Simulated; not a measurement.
A series of calculations on BH₄SO₂F

### Relaxation

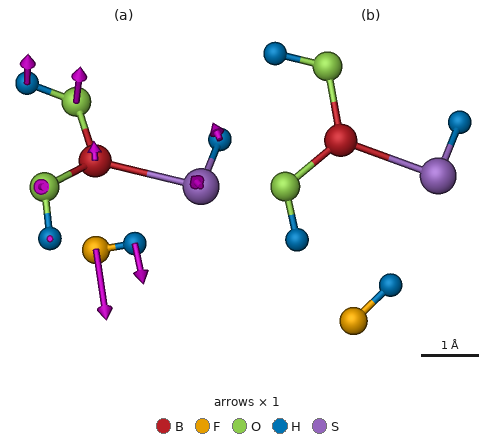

The structure of BH4SO2F (started from a transition state, displaced along its imaginary mode) before (left) and after (right) a relaxation, at one scale. The purple arrows give the displacements, at their true length.

Style: ball-and-stick. Shown at a tilt.

The calculation used RKS PBE0-D4/def2-TZVP. Set-up: force threshold 0.005 eV/Å; at most 200 steps.

What changed between the two?

Answer. The F atom moves most after the best rigid fit: 1.44 Å. Largest moves by element: F 1.44 Å, H 0.84 Å, O 0.83 Å, S 0.41 Å, B 0.37 Å. Near-neighbour distances that change, for instance: B–F 2.040 → 3.264 Å, H–S 1.914 → 2.190 Å, F–H 0.737 → 0.941 Å, B–S 1.931 → 1.851 Å. Bond angles that change, for instance: B–O–H 117.7° → 115.0°, B–S–H 93.7° → 96.0°. Among other motions, groups turn about B–S by about 20°. Over 28 accepted moves (32 points after the start) the energy falls by 264.2 kJ/mol. The largest force component goes from 17 to 0.0047 eV/Å. The line search rejected the trial steps at points 9, 15, 18, 25 of the run, counted from 0. Cost: 81 s on 4 threads of Intel Xeon Platinum 8259CL @ 2.50GHz (shared host).

### Relaxation

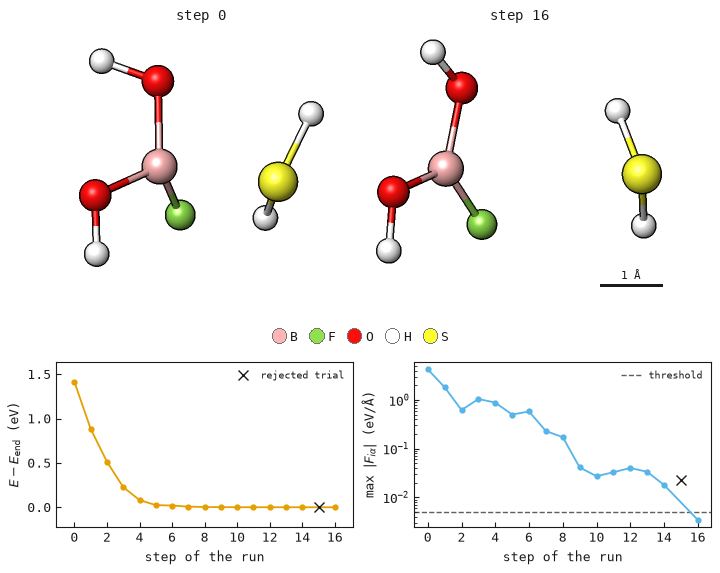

First and last geometry of a relaxation of BH4SO2F (started from a transition state, displaced along its imaginary mode), with the history of the run. The picture is a ball-and-stick view, seen at a tilt.

The calculation used RKS PBE0-D4/def2-TZVP.

The input:
```yaml
crystal:
  periodic: [false, false, false]
  atoms:
    - {symbol: B, position_ang: [-0.225626, 0.163261, 0.309105]}
    - {symbol: F, position_ang: [-0.040446, 1.400710, -0.021056]}
    - {symbol: O, position_ang: [-1.578493, -0.256351, 0.380987]}
    - {symbol: O, position_ang: [0.619884, -0.371840, 1.301421]}
    - {symbol: H, position_ang: [0.636133, 0.697204, -1.311644]}
    - {symbol: S, position_ang: [0.670730, -0.594864, -1.543319]}
    - {symbol: H, position_ang: [-2.118088, 0.191557, -0.265652]}
    - {symbol: H, position_ang: [0.152323, -0.471098, 2.145321]}
    - {symbol: H, position_ang: [1.883583, -0.758679, -0.995264]}
basis:
  gaussian: {orbitals: def2-TZVP}
hamiltonian: {xc: pbe0, dispersion: d4}
relax: {f_tol: 0.005, max_steps: 200}
```

Command:
```bash
dft run in.yaml --threads 4 --pin off --events-out ev --progress --plain --max-ram 9574MiB
```

### What do the curves and the structures tell?

It converged. After 15 accepted moves (16 points after the start) the energy has fallen by 1.414 eV. Largest force component: 4.3 eV/Å at the start, 0.0034 eV/Å at the end. The line search rejected the trial step at point 15 of the run, counted from 0. H5 moves most after the best rigid fit: 1.01 Å. By element the largest moves are H 1.01 Å, S 0.76 Å, B 0.57 Å, O 0.34 Å, F 0.31 Å. Near-neighbour distances that change, for instance: B1–S6 2.193 → 3.474 Å, B1–O3 1.418 → 1.357 Å, B1–O4 1.409 → 1.355 Å, B1–F2 1.294 → 1.335 Å. Bond angles that change, for instance: O3–B1–O4 115.1° → 121.5°, F2–B1–O3 115.6° → 121.0°, H5–S6–H9 94.1° → 92.0°.

```tsv
step	E − E(0), eV	largest force component, eV/Å	note
0	0.0000	4.3011	
1	-0.5315	1.8298	
2	-0.9017	0.6248	
3	-1.1879	1.0525	
4	-1.3332	0.8880	
5	-1.3904	0.5031	
6	-1.3951	0.5834	
7	-1.4075	0.2303	
8	-1.4113	0.1729	
9	-1.4132	0.0412	
10	-1.4138	0.0271	
11	-1.4141	0.0328	
12	-1.4143	0.0401	
13	-1.4144	0.0335	
14	-1.4144	0.0180	
15	-1.4144	0.0230	rejected
16	-1.4145	0.0034
```

### Reaction

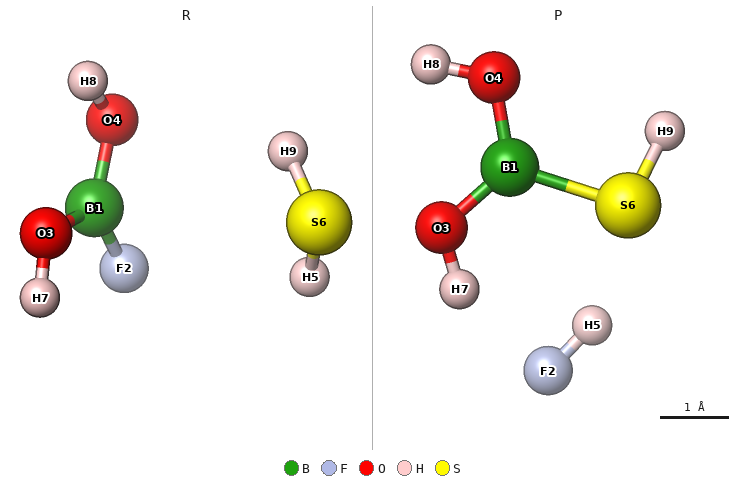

Reactant (R) and product (P) of one elementary step of BH4SO2F. The picture is a ball-and-stick view, seen at a tilt.

Stationary points at PBE0-D4/def2-TZVP, single-point energies with CCSD(T)/CBS, SPW92 (LDA), PBE-QIDH (def2-TZVPP where no basis is named). The energies are electronic, without zero-point or thermal terms, and both ends are the minima reached downhill from the saddle, with any fragments still in contact. CCSD(T)/CBS stands for a frozen-core estimate: MP2 correlation extrapolated from def2-TZVPP and def2-QZVPP, CCSD(T) minus MP2 from the smaller set.

R:
```xyz
9

B    -0.5368    0.3878    0.7323
F    -0.3026    1.5394    0.0995
O    -1.7516   -0.2139    0.6610
O     0.4702   -0.1353    1.4734
H     1.2089    0.5787   -2.1300
S     1.2504   -0.7575   -2.0175
H    -2.3665    0.2404    0.0811
H     0.2141   -0.9556    1.9014
H     1.8139   -0.6841   -0.8013
```

P:
```xyz
9

B    -0.0396   -0.5248    0.4955
F    -0.7517    1.9263   -1.5392
O    -1.2262    0.1090    0.6239
O     0.5419   -1.1544    1.5439
H     0.0262    1.3995   -1.5845
S     0.8236   -0.5914   -1.1406
H    -1.4600    0.6901   -0.1108
H     0.0366   -1.0392    2.3549
H     2.0492   -0.8151   -0.6433
```

What is the transition state like, and how high is the barrier?

Counted by bonded pieces, R holds BH₂O₂F + H₂S and P holds BH₃SO₂ + HF. From R over the saddle to P, bonds form: B1–S6 (3.47 → 2.06 → 1.85 Å), F2–H5 (2.86 → 1.17 → 0.94 Å). Bonds break: B1–F2 (1.33 → 1.67 → 3.26 Å), H5–S6 (1.34 → 1.61 → 2.19 Å). The saddle has one imaginary mode, 925i cm⁻¹. With CCSD(T)/CBS the barrier is 43.9 kcal/mol from R and 28.3 kcal/mol from P, and P lies 15.6 kcal/mol above R.

```csv
level,barrier from R (kcal/mol),barrier from P (kcal/mol),P less R (kcal/mol)
CCSD(T)/CBS,43.9,28.3,15.6
SPW92 (LDA),25.7,16.1,9.6
PBE-QIDH,41.6,26.7,15.0
```

Against CCSD(T)/CBS, PBE-QIDH comes closest on the barrier from R (−2.3 kcal/mol) and SPW92 (LDA) misses most (−18.2 kcal/mol).

Saddle geometry:

```xyz
9

B    -0.2073   -0.0688    0.2739
F     0.0662    1.4957   -0.2270
O    -1.5628   -0.2451    0.3947
O     0.6241   -0.3847    1.3128
H     0.5237    0.9034   -1.1250
S     0.6384   -0.6569   -1.5072
H    -2.0925    0.1817   -0.2796
H     0.1412   -0.4520    2.1406
H     1.8691   -0.7733   -0.9832
```

The saddle point in the same view, with dashed sticks for the bonds that form or break:

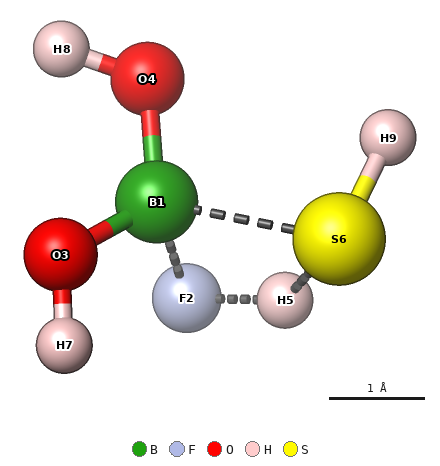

Limits of the set-up: the start holds two separate molecules, 2.7 Å apart at their closest, whose relative position is a soft coordinate.

### Path

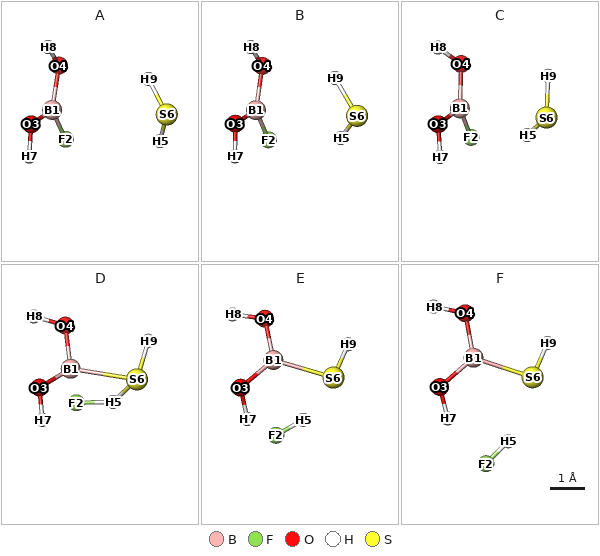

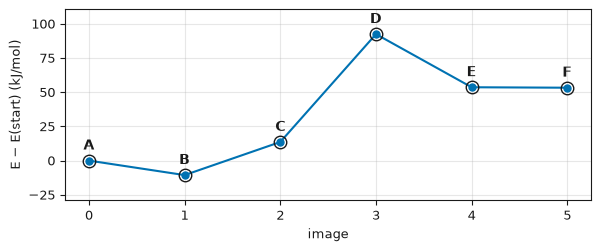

A nudged-elastic-band calculation for BH₄SO₂F, made up at the start of BH2O2F and H₂S. Images are numbered from 0 (start) to 5 (end). Frames A to F are images 0, 1, 2, 3, 4, 5. A ball-and-stick model, seen face on.

Computed with RKS SPW92 (LDA)/def2-SVP.

The input:
```yaml
crystal:
  periodic: [false, false, false]
  atoms:
    - {symbol: B, position_ang: [-0.526103, 0.399771, 0.733652]}
    - {symbol: F, position_ang: [-0.288676, 1.542834, 0.086747]}
    - {symbol: O, position_ang: [-1.746500, -0.192358, 0.680718]}
    - {symbol: O, position_ang: [0.483920, -0.124250, 1.469941]}
    - {symbol: H, position_ang: [1.192103, 0.546784, -2.147874]}
    - {symbol: S, position_ang: [1.223556, -0.788562, -2.022114]}
    - {symbol: H, position_ang: [-2.363492, 0.261178, 0.102342]}
    - {symbol: H, position_ang: [0.225311, -0.937960, 1.908863]}
    - {symbol: H, position_ang: [1.799881, -0.707538, -0.812375]}
basis:
  gaussian: {orbitals: def2-SVP}
hamiltonian: {xc: lda}
neb:
  images: 4
  climbing: true
  max_iterations: 40
  initial_path: idpp
  spring: 10.0
  final_atoms:
    - {symbol: B, position_ang: [-0.100492, -0.563790, 0.441116]}
    - {symbol: F, position_ang: [-0.540341, 2.105709, -1.385240]}
    - {symbol: O, position_ang: [-1.249401, 0.135980, 0.570294]}
    - {symbol: O, position_ang: [0.380465, -1.324872, 1.452594]}
    - {symbol: H, position_ang: [0.203622, 1.532866, -1.441834]}
    - {symbol: S, position_ang: [0.846007, -0.540451, -1.149490]}
    - {symbol: H, position_ang: [-1.404433, 0.796278, -0.116738]}
    - {symbol: H, position_ang: [-0.160652, -1.249408, 2.245036]}
    - {symbol: H, position_ang: [2.025226, -0.892413, -0.615837]}
```

Run as
```bash
dft run in.yaml --threads 4 --pin off --events-out ev --progress --plain --max-ram 9574MiB
```

**Read off the barrier and say what moves.**

Relative to the start the highest point is image 3 at +92.5 kJ/mol and the end lies at +53.3 kJ/mol, but the profile dips to −10.6 kJ/mol at image 1 on the way, so an end point isn't at the bottom of its valley along this path. Breaking: B1–F2 (1.33 → 1.66 at the top → 3.26 Å), H5–S6 (1.34 → 1.65 at the top → 2.19 Å). Forming: B1–S6 (3.47 → 2.03 at the top → 1.85 Å), F2–H5 (2.86 → 1.15 at the top → 0.94 Å). The band converged in 20 iterations. The largest component of the band force went from 3.8 to 0.017 eV/Å. The climbing image converged on the top of the path. The largest force component is 0.73 eV/Å at the start and 0.83 eV/Å at the end; unless such forces sit on atoms held in place, that end is no minimum, and the barrier measured from it can be far off.

Limits of the set-up: the start holds two separate molecules, 2.7 Å apart at their closest, whose relative position is a soft coordinate and is computed without a dispersion correction.
